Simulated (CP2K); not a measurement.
# Inner-shell spectrum of succinimide

Aim: the absorption lines of gas-phase succinimide (C K edge), atom by atom, and how they depend on functional, basis and the core-level correction.

Method: linear-response TDDFT with core-valence separation, all-electron GAPW, in CP2K 2026.2.

### Step 1. The structure

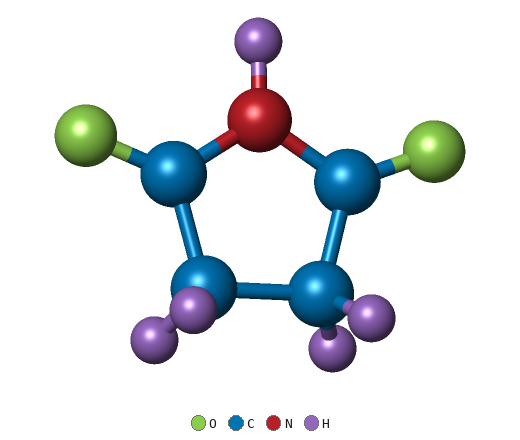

The starting structure, seen tilted (oxygen green, carbon blue, nitrogen red, hydrogen purple).

Bond lengths: O1–C2 1.219 Å, C2–C3 1.500 Å, C3–C4 1.522 Å, C4–C5 1.500 Å, C5–O6 1.219 Å, C2–N7 1.354 Å, C5–N7 1.354 Å, C3–H8 1.094 Å, C3–H9 1.094 Å, C4–H10 1.094 Å, C4–H11 1.094 Å, N7–H12 1.007 Å. Angles: O1–C2–C3 125.6°, O1–C2–N7 125.4°, C3–C2–N7 109.0°, C2–C3–C4 104.3°, C2–C3–H8 109.9°, C2–C3–H9 109.9°, C4–C3–H8 111.4°, C4–C3–H9 111.4°, H8–C3–H9 109.7°, C3–C4–C5 104.3°, C3–C4–H10 111.4°, C3–C4–H11 111.4°, C5–C4–H10 109.9°, C5–C4–H11 109.9°.

### Step 2. Geometry

The start structure is a rough guess, built from the bonding pattern.

run.inp

```
&GLOBAL
  PROJECT mol
  RUN_TYPE GEO_OPT
  PRINT_LEVEL LOW
  PREFERRED_DIAG_LIBRARY SCALAPACK
&END GLOBAL
&MOTION
  &GEO_OPT
    OPTIMIZER BFGS
    MAX_ITER 60
    MAX_FORCE 6.0E-4
    MAX_DR 6.0E-3
    RMS_DR 3.0E-3
  &END GEO_OPT
&END MOTION
&FORCE_EVAL
  &DFT
    BASIS_SET_FILE_NAME BASIS_MOLOPT_UZH
    POTENTIAL_FILE_NAME POTENTIAL_UZH
    CHARGE 0
    &MGRID
      CUTOFF 320
      REL_CUTOFF 40
    &END MGRID
    &SCF
      EPS_SCF 1.0E-6
      MAX_SCF 60
    &END SCF
    &XC
      &XC_FUNCTIONAL PBE
      &END XC_FUNCTIONAL
    &END XC
  &END DFT
  &SUBSYS
    &CELL
      ABC 12 12 12
      PERIODIC XYZ
    &END CELL
    &TOPOLOGY
      &CENTER_COORDINATES
      &END CENTER_COORDINATES
    &END TOPOLOGY
    &COORD
      O     2.365200    0.408700    0.696100
      C     1.195900    0.281700    0.374200
      C     0.567400   -0.974700   -0.150900
      C    -0.886800   -0.595600   -0.392000
      C    -0.966700    0.845500    0.015500
      O    -1.969200    1.538700   -0.022800
      N     0.255100    1.254200    0.433600
      H     0.653700   -1.773300    0.591400
      H     1.059800   -1.278400   -1.079100
      H    -1.562900   -1.195400    0.223800
      H    -1.156800   -0.700500   -1.446700
      H     0.445200    2.189200    0.756900
    &END COORD
    &KIND O
      BASIS_SET TZV2P-MOLOPT-PBE-GTH-q6
      POTENTIAL GTH-PBE-q6
    &END KIND
    &KIND C
      BASIS_SET TZV2P-MOLOPT-PBE-GTH-q4
      POTENTIAL GTH-PBE-q4
    &END KIND
    &KIND N
      BASIS_SET TZV2P-MOLOPT-PBE-GTH-q5
      POTENTIAL GTH-PBE-q5
    &END KIND
    &KIND H
      BASIS_SET TZV2P-MOLOPT-PBE-GTH-q1
      POTENTIAL GTH-PBE-q1
    &END KIND
  &END SUBSYS
&END FORCE_EVAL
```

Started as:

```bash
$ OMP_NUM_THREADS=4 cp2k.psmp -i run.inp -o run.out
```

Numbers of over 12 decimals in the logs are rounded to 6 here.

Output:

```text
 [... set-up and first SCF ...]
    16 DIIS/Diag.  0.80E-06    0.5     0.00000053       -67.7451483323 -8.10E-13
  *** SCF run converged in    16 steps ***
  Electronic density on regular grids:        -37.9999999793        0.0000000207
  Core density on regular grids:               37.9999999979       -0.0000000021
  Total charge density on r-space grids:        0.0000000187
  Total charge density g-space grids:           0.0000000187
  Overlap energy of the core charge distribution:               2.14477e-06
[...]
Total charge density on r-space grids:        0.0000000478
  Total charge density g-space grids:           0.0000000478
  Overlap energy of the core charge distribution:               1.92099e-06
  Self energy of the core charge distribution:               -168.289229
  Core Hamiltonian energy:                                     50.249357
  Hartree energy:                                              68.594414
  Exchange-correlation energy:                                -18.306183
  Total energy:                                               -67.751640
 ENERGY| Total FORCE_EVAL ( QS ) energy [hartree]            -67.751640
```

Elapsed: 94 s, on 4 threads of Arm Neoverse V1, shared host; peak memory 1.1 GiB; 4.8 min of CPU time.

The optimisation converged. Bond lengths (Å): O1–C2 1.219, C2–C3 1.527, C2–N7 1.394, C3–C4 1.537, C4–C5 1.528, C5–O6 1.219, C5–N7 1.393, C–H 1.097, N–H 1.018.

### Step 3. C K edge, PBEh(45%), aug-cc-pVDZ

One atom of each bonding pattern is excited: C2 (bonded to C, N and O), counted 2 times and C3 (bonded to 2 C and 2 H), counted 2 times.

run.inp

```
&GLOBAL
  PROJECT mol
  RUN_TYPE ENERGY
  PRINT_LEVEL LOW
  PREFERRED_DIAG_LIBRARY SCALAPACK
&END GLOBAL
&FORCE_EVAL
  &DFT
    BASIS_SET_FILE_NAME EMSL_BASIS_SETS
    POTENTIAL_FILE_NAME POTENTIAL
    AUTO_BASIS RI_XAS MEDIUM
    CHARGE 0
    &MGRID
      CUTOFF 300
      REL_CUTOFF 50
      NGRIDS 5
    &END MGRID
    &QS
      METHOD GAPW
    &END QS
    &POISSON
      PERIODIC NONE
      PSOLVER WAVELET
    &END POISSON
    &SCF
      SCF_GUESS ATOMIC
      EPS_SCF 1.0E-07
      MAX_SCF 60
    &END SCF
    &XC
      &XC_FUNCTIONAL
        &HYB_GGA_XC_PBEH
          _BETA 0.45
        &END HYB_GGA_XC_PBEH
      &END XC_FUNCTIONAL
      &HF
        FRACTION 0.45
        &MEMORY
          MAX_MEMORY 6000
        &END MEMORY
      &END HF
    &END XC
    &XAS_TDP
      &DONOR_STATES
        DEFINE_EXCITED BY_INDEX
        ATOM_LIST 2 3
        STATE_TYPES 1s 1s
        N_SEARCH 7
        LOCALIZE
      &END DONOR_STATES
      TAMM_DANCOFF T
      N_EXCITED 30
      GRID C 150 200
      &KERNEL
        RI_REGION 3
        &XC_FUNCTIONAL
          &HYB_GGA_XC_PBEH
            _BETA 0.45
          &END HYB_GGA_XC_PBEH
        &END XC_FUNCTIONAL
        &EXACT_EXCHANGE
          FRACTION 0.45
        &END EXACT_EXCHANGE
      &END KERNEL
    &END XAS_TDP
    &LOCALIZE
    &END LOCALIZE
  &END DFT
  &SUBSYS
    &CELL
      ABC 13 13 13
      PERIODIC NONE
    &END CELL
    &TOPOLOGY
      &CENTER_COORDINATES
      &END CENTER_COORDINATES
    &END TOPOLOGY
    &COORD
      O     2.404292    0.432335    0.695895
      C     1.240514    0.267486    0.373675
      C     0.565274   -0.997276   -0.150823
      C    -0.902342   -0.609526   -0.390511
      C    -1.004743    0.862573    0.006108
      O    -1.979351    1.593951   -0.020965
      N     0.262474    1.259054    0.428292
      H     0.694950   -1.792940    0.593934
      H     1.090014   -1.324375   -1.057674
      H    -1.613985   -1.183957    0.215856
      H    -1.220323   -0.713757   -1.435758
      H     0.463225    2.206434    0.741970
    &END COORD
    &KIND O
      BASIS_SET aug-cc-pVDZ
      POTENTIAL ALL
    &END KIND
    &KIND C
      BASIS_SET aug-cc-pVDZ
      POTENTIAL ALL
    &END KIND
    &KIND N
      BASIS_SET aug-cc-pVDZ
      POTENTIAL ALL
    &END KIND
    &KIND H
      BASIS_SET aug-cc-pVDZ
      POTENTIAL ALL
    &END KIND
  &END SUBSYS
&END FORCE_EVAL
```

Output:

```text
[banner, memory and clock lines left out]
 [... set-up lines ...]
 [... banner ...]
 TOTAL NUMBERS AND MAXIMUM NUMBERS
  Total number of            - Atomic kinds:                                   4
                             - Atoms:                                         12
                             - Shell sets:                                    81
                             - Shells:                                        88
                             - Primitive Cartesian functions:                154
                             - Cartesian basis functions:                    220
                             - Spherical basis functions:                    206
  Maximum angular momentum of the orbital basis functions:                     2
 SCF PARAMETERS         Density guess:                                    ATOMIC
                        max_scf:                                              60
                        max_scf_history:                                       0
                        max_diis:                                              4
                        eps_scf:                                        1.00E-07
                        eps_scf_history:                                0.00E+00
                        eps_diis:                                       1.00E-01
                        eps_eigval:                                     1.00E-05
                        level_shift [a.u.]:                             0.000000
                        Mixing method:                           DIRECT_P_MIXING
                        No outer SCF
 Extrapolation method: initial_guess
 Number of electrons:                                                         52
 Number of occupied orbitals:                                                 26
 Number of molecular orbitals:                                                26
 Number of orbital functions:                                                206
 Number of independent orbital functions:                                    206
 SCF WAVEFUNCTION OPTIMIZATION
  Step     Update method      Time    Convergence         Total energy    Change
     1 P_Mix/Diag. 0.40E+00   11.8     0.46352420      -362.3552894743 -3.62E+02
     2 P_Mix/Diag. 0.40E+00    1.8     0.25742176      -361.2998600797  1.06E+00
     3 P_Mix/Diag. 0.40E+00    1.8     0.16878645      -360.8226024456  4.77E-01
     4 P_Mix/Diag. 0.40E+00    1.8     0.10822650      -360.5955138394  2.27E-01
     5 P_Mix/Diag. 0.40E+00    1.8     0.06946234      -360.4812904449  1.14E-01
     6 DIIS/Diag.  0.49E-02    1.8     0.05964980      -360.4209391582  6.04E-02
     7 DIIS/Diag.  0.14E-02    1.8     0.00112520      -360.3426523590  7.83E-02
     8 DIIS/Diag.  0.95E-03    1.8     0.00151251      -360.3426600151 -7.66E-06
     9 DIIS/Diag.  0.91E-03    1.8     0.00054733      -360.3426620437 -2.03E-06
    10 DIIS/Diag.  0.35E-03    1.8     0.00030375      -360.3426624642 -4.20E-07
    11 DIIS/Diag.  0.62E-04    1.8     0.00003843      -360.3426626138 -1.50E-07
    12 DIIS/Diag.  0.19E-04    1.8     0.00000877      -360.3426626182 -4.45E-09
    13 DIIS/Diag.  0.91E-05    1.8     0.00000458      -360.3426626184 -2.10E-10
    14 DIIS/Diag.  0.23E-05    1.8     0.00000094      -360.3426626185 -4.68E-11
    15 DIIS/Diag.  0.47E-06    1.8     0.00000029      -360.3426626185 -5.51E-12
    16 DIIS/Diag.  0.31E-06    1.8     0.00000013      -360.3426626185  0.00E+00
    17 DIIS/Diag.  0.12E-06    1.8     0.00000006      -360.3426626185 -5.68E-14
  *** SCF run converged in    17 steps ***
  Electronic density on regular grids:        -38.9772488115       13.0227511885
  Core density on regular grids:               52.0000000000       -0.0000000000
  Hard and soft densities (Lebedev):         -253.4704088226     -240.4476570583
  Total Rho_soft + Rho1_hard - Rho1_soft      -52.0000005758
  Total charge density (r-space):              -0.0000005758
  Total Rho_soft + Rho0_soft (g-space):        -0.0000006680
  Overlap energy of the core charge distribution:               6.4589e-06
  Self energy of the core charge distribution:               -317.123173
  Core Hamiltonian energy:                                    -47.288595
  Hartree energy:                                             109.031556
  Exchange-correlation energy:                                -11.182211
  Hartree-Fock Exchange energy:                               -20.507965
  GAPW| Exc from hard and soft atomic rho1:                   -15.593363
  GAPW| local Eh = 1 center integrals:                        -57.678918
  Total energy:                                              -360.342663
  !===========================================================================!
  !                              XAS TDP                                      !
  !    Starting TDDFPT driven X-rays absorption spectroscopy calculations     !
  !===========================================================================!
  # Create and initialize the XAS_TDP environment
 LOCALIZE| The spread relative to a set of orbitals is computed
 LOCALIZE| Orbitals to be localized: Those with index between          1 and        7
 LOCALIZE| Spread defined by the Berry phase operator
 LOCALIZE| Optimal unitary transformation generated by Jacobi algorithm
  XAS_TDP| Reference calculation: Restricted Closed-Shell Kohn-Sham
  XAS_TDP| Tamm-Dancoff Approximation (TDA): On
  XAS_TDP| Transition Dipole Representation: VELOCITY
  XAS_TDP| EPS_PGF_XAS: 1.0E-05 (= EPS_PGF_ORB)
  XAS_TDP| EPS_FILTER: 1.0E-10
  XAS_TDP| Radial Grid(s) Info: Kind,  na,  nr
                                   C, 150, 200
  XAS_TDP| RI Region's Radius:  3.00 Ang
  XAS_TDP| XC Kernel Functional(s) used for the kernel:
 [... set-up lines ...]
  XAS_TDP| Exact Exchange Kernel: Yes
  EXACT_EXCHANGE| Scale: 0.450
  EXACT_EXCHANGE| Potential : Coulomb
  EXACT_EXCHANGE| EPS_SCREENING: 1.0E-08
  XAS_TDP| Overlap matrix occupation:  1.00
  # Localizing core orbitals for better identification
    Spread Functional     sum_in -w_i ln(|z_in|^2)    sum_in w_i(1-|z_in|^2)
                          sum_in w_i(1-|z_in|^2)/n
    Initial Spread (Berry) :                 6.0170840899        5.7848787299
                                             0.8264112471
    Localization by iterative Jacobi rotation
    Localization  for spin   1 converged in      3 iterations
    Spread Functional     sum_in -w_i ln(|z_in|^2)    sum_in w_i(1-|z_in|^2)
                          sum_in w_i(1-|z_in|^2)/n
    Total Spread (Berry) :                   0.5715139056        0.5709747413
                                             0.0815678202
  # Diagonalize localized MOs wrt the KS matrix in the subspace of each excited
    atom for better donor state identification.
  # Assign the relevant subset of the    7  lowest energy MOs to excited atoms
                    Associated    Associated        Distance to   MO spread (Ang^2)
  Spin  MO index    atom index     atom kind    MO center (Ang)   -w_i ln(|z_ij|^2)
     1         5             2             C          9.171E-05           2.755E-02
     1         7             3             C          2.026E-05           2.756E-02
  # Integrating the xc kernel on the atomic grids ...
      Excited atom, natoms in RI_REGION:
                 2                    9
                 3                   10
  # Computing the RI 3-center Coulomb integrals ...
  # Computing the RI 3-center Exchange integrals for batch    1(/   1) of 2 atoms of kind: C
  # Start of calculations for donor state of type 1s for atom   2 of kind C
    The following localized MO(s) have been associated with the donor state(s)
    based on the overlap with the components of a minimal STO basis:
                                             Spin   MO index     overlap(sum)
                                                1          5          0.99884
    The next best overlap for spin 1 is 0.00000 for MO with index    1
    Mulliken population analysis retricted to the associated MO(s) yields:
                                                  Spin  MO index     charge
                                                     1         5      0.999
    Calculations done:
    First singlet XAS excitation energy (eV):                283.143268
  # Start of calculations for donor state of type 1s for atom   3 of kind C
    The following localized MO(s) have been associated with the donor state(s)
    based on the overlap with the components of a minimal STO basis:
                                             Spin   MO index     overlap(sum)
                                                1          7          0.99120
    The next best overlap for spin 1 is 0.00000 for MO with index    1
    Mulliken population analysis retricted to the associated MO(s) yields:
                                                  Spin  MO index     charge
                                                     1         7      0.991
    Calculations done:
    First singlet XAS excitation energy (eV):                283.732173
  !===========================================================================!
  !     End of TDDFPT driven X-rays absorption spectroscopy calculations      !
  !===========================================================================!
 ENERGY| Total FORCE_EVAL ( QS ) energy [hartree]           -360.342663
```

The job ended after 48 s (4 threads; peak memory 2.4 GiB; 2.6 min of CPU time).

206 basis functions. The leading line of an atom is its first one with 35 % of the strongest within 2.5 eV of its lowest line over the strength cut. The first lines with a strength over 0.0015, states within 0.01 eV together:

```csv
atom,energy (eV),states,"strength, one atom"
"C2 (bonded to C, N and O), 2 alike",283.14,1,0.0740
,288.92,1,0.0019
,289.07,1,0.0078
,289.81,1,0.0102
,289.91,1,0.0108
,289.92,1,0.0020
,290.51,1,0.0033
"C3 (bonded to 2 C and 2 H), 2 alike",284.48,1,0.0092
,284.79,1,0.0108
,285.72,1,0.0120
,285.82,1,0.0095
,286.13,1,0.0043
,286.81,1,0.0221
,286.97,1,0.0065
```

On this uncorrected scale the thresholds (GW2X ionisation energy less its shift, from the run below) lie at C2 289.8 and C3 287.0 eV; lines above them are discretised continuum.

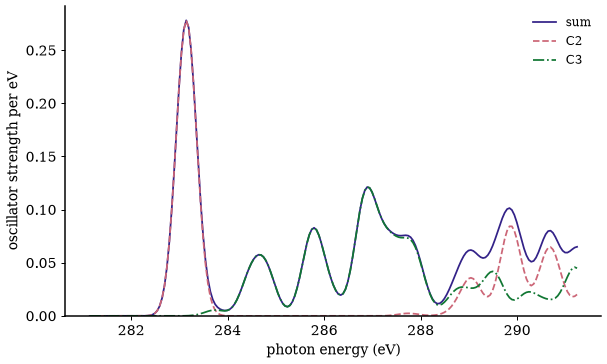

The C K spectrum of all atoms, Gaussian full width 0.5 eV.

### Step 4. GW2X correction, C K edge

Changed: GW2X switched on. The orbitals of the earlier run with this functional and basis are copied in, so most of the SCF is skipped.

run.inp: that of step 3 with these lines changed.

```diff
@@ -25,3 +25,3 @@
     &SCF
-      SCF_GUESS ATOMIC
+      SCF_GUESS RESTART
       EPS_SCF 1.0E-07
@@ -64,2 +64,4 @@
       &END KERNEL
+      &GW2X
+      &END GW2X
     &END XAS_TDP
```

Output:

```text
 [... SCF ...]
 Total energy:                                              -360.342663
 [...]
  # Start of calculations for donor state of type 1s for atom   2 of kind C
    The following localized MO(s) have been associated with the donor state(s)
    based on the overlap with the components of a minimal STO basis:
                                             Spin   MO index     overlap(sum)
                                                1          5          0.99884
    The next best overlap for spin 1 is 0.00000 for MO with index    1
    Mulliken population analysis retricted to the associated MO(s) yields:
                                                  Spin  MO index     charge
                                                     1         5      0.999
    - GW2X correction for donor MO with spin  1 and MO index    5:
                             iteration                convergence (eV)
                                     1                       11.369495
                                     2                        1.298930
                                     3                        0.008191
      Final GW2X shift for this donor MO (eV):   6.419150
    Calculations done:
    First singlet XAS excitation energy (eV):                289.562420
    Ionization potentials for XPS (GW2X):                    296.204802
  # Start of calculations for donor state of type 1s for atom   3 of kind C
    The following localized MO(s) have been associated with the donor state(s)
    based on the overlap with the components of a minimal STO basis:
                                             Spin   MO index     overlap(sum)
                                                1          7          0.99120
    The next best overlap for spin 1 is 0.00000 for MO with index    1
    Mulliken population analysis retricted to the associated MO(s) yields:
                                                  Spin  MO index     charge
                                                     1         7      0.991
    - GW2X correction for donor MO with spin  1 and MO index    7:
                             iteration                convergence (eV)
                                     1                       11.627890
                                     2                        1.363532
                                     3                        0.009185
      Final GW2X shift for this donor MO (eV):   6.090678
    Calculations done:
    First singlet XAS excitation energy (eV):                289.822849
    Ionization potentials for XPS (GW2X):                    293.102128
  !===========================================================================!
  !     End of TDDFPT driven X-rays absorption spectroscopy calculations      !
  !===========================================================================!
 ENERGY| Total FORCE_EVAL ( QS ) energy [hartree]           -358.632379
```

Run time: 21 s. Hardware: 4 threads; peak memory 2.5 GiB; 63 s of CPU time.

The closing ENERGY line (-358.632 Ha) differs from the SCF total energy (-360.343 Ha); it is printed after the GW2X step and isn't used here.

Against PBEh(45%) in aug-cc-pVDZ, the leading lines move by +6.42 eV (C2, to 289.56) and +6.09 eV (C3, to 290.57).

```csv
atom,GW2X shift (eV),core ionisation energy (eV),leading line (eV),term value (eV)
C2,6.42,296.20,289.56,6.64
C3,6.09,293.10,290.57,2.53
```

[end of part 1 of 2]

[Banner, clock and machine lines of the logs are left out without a mark of their own.]

[Logs are printed without paths, hosts, clocks, repeated set-up lines and the standing remarks that a program may print on its own settings, such as how far it seeks lower states.]

[Hosts, paths, dates, database ids (printed as entryN), source tags and the programs' standing remarks are cut or masked in the printed files.]
